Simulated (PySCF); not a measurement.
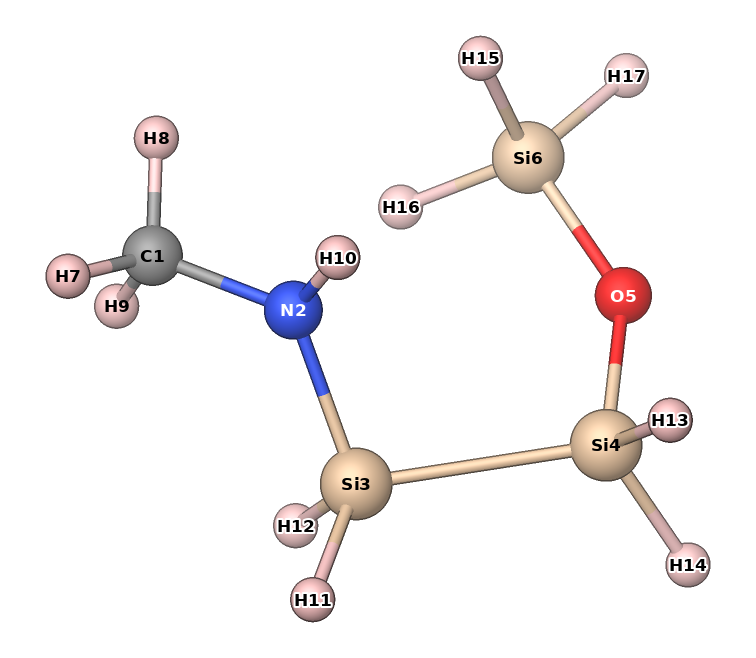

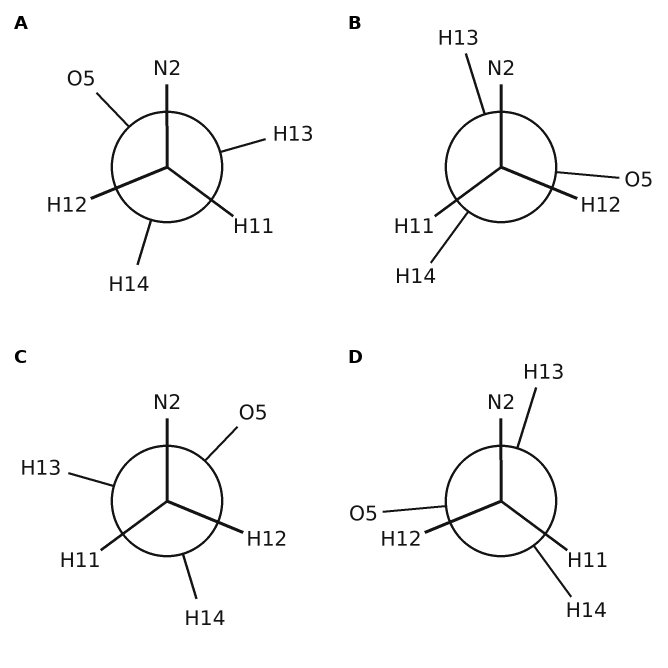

Atoms fade into the background with distance from the viewer. Bonds that would overlap in a projection are set slightly apart. Computed geometry: PBE0-D3(BJ)/def2-SVP optimisation. No frequency run is at hand to confirm it as a minimum.

Question: Which Newman projection shows the view along Si3–Si4, with Si3 in front?

Answer: A. The torsion angle N2–Si3–Si4–O5 is −44°, synclinal (gauche).

The PBE0-D3(BJ)/def2-SVP geometry optimisation behind this (17 atoms in its input) took 8.1 min of wall time on one thread (processor not recorded).
